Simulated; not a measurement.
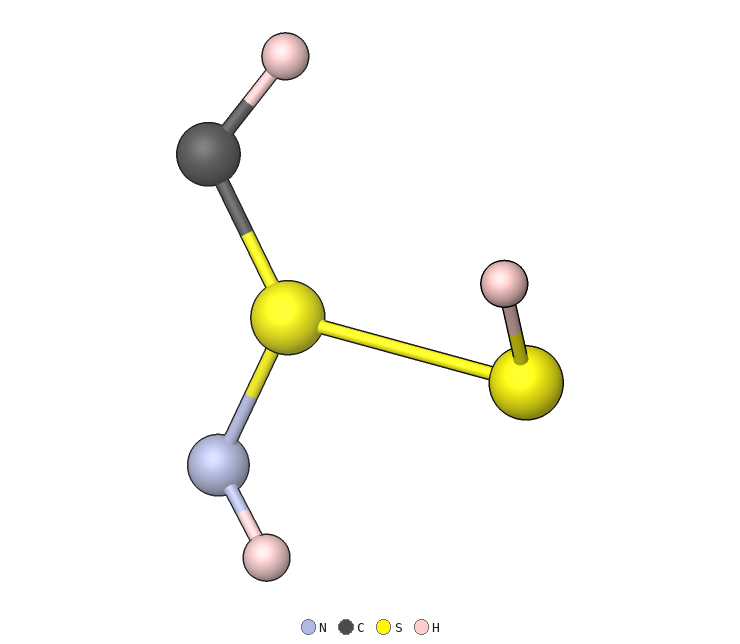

The computed structure is the end point of a PBE-D4/def2-SVP optimisation. No frequency run is at hand to confirm it as a minimum. Level of theory: RKS PBE-D4/def2-SVP.

Give the dipole moment at this level.

2.69 D.

Estimate the dispersion correction.

−16.8 kJ/mol.

Cost: the run behind this (7 atoms in its input) took 11 s (wall time) on 2 threads of Intel Xeon Platinum 8488C. The host was shared with other jobs. The program was a development build.
